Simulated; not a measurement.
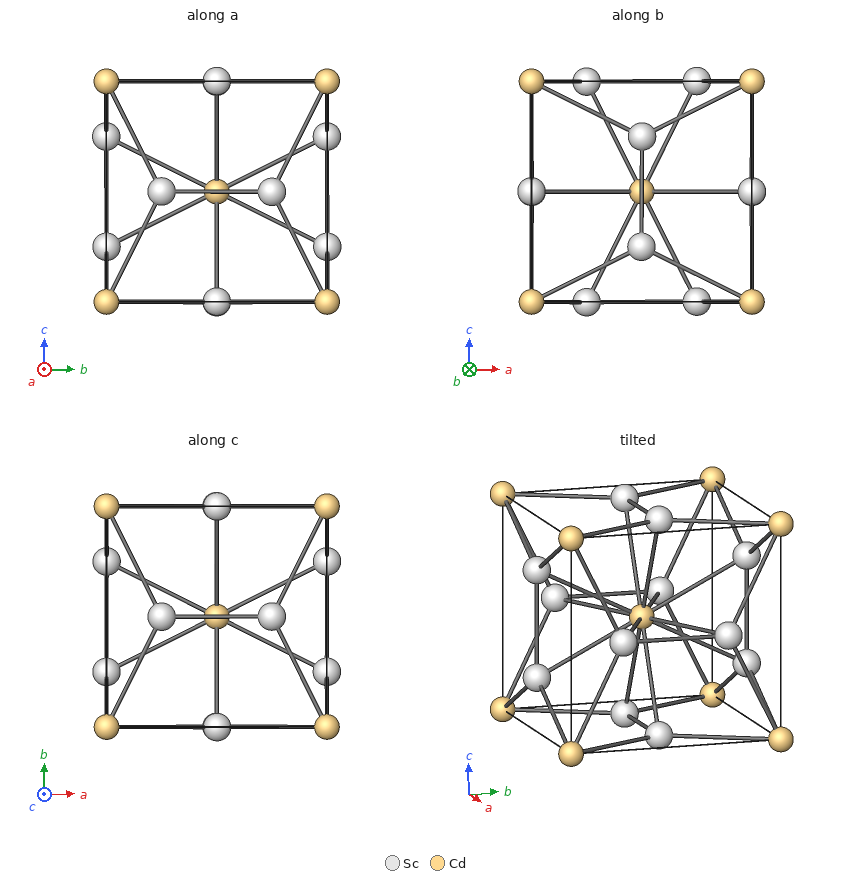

Ball-and-stick representation of a periodic structure, projected along the a axis, along the b axis, along the c axis and slightly off an axis. Lines trace the edges of the unit cell.

Lattice parameters: a = 5.689 Å, b = 5.697 Å, c = 5.694 Å, α = 90.00°, β = 90.00°, γ = 89.98°. Put a along x and b in the xy plane.

Q: Give the structure in the form of a POSCAR file, with free fractional coordinates to two decimals.

A:
```
Sc Cd
1.0
     5.689    0.000    0.000
     0.002    5.697    0.000
     0.000    0.000    5.694
Sc Cd
6 2
Direct
  0.50 0.00 0.25
  0.25 0.50 0.00
  0.00 0.75 0.50
  0.00 0.25 0.50
  0.75 0.50 0.00
  0.50 0.00 0.75
  0.50 0.50 0.50
  0.00 0.00 0.00
```

Provenance: a structure type filled with these elements by a generator (whether the compound takes this form wasn't checked). A relaxation with DFT PBE, scalar-relativistic, plane waves, PAW gave the geometry drawn.

Timing: the PBE cell relaxation behind this (8 atoms in its input) took 1.8 min of wall time on one thread of Intel Xeon 6975P-C (Granite Rapids), with a peak memory of 0.66 GiB. The host was shared with other jobs. The program was a development build.
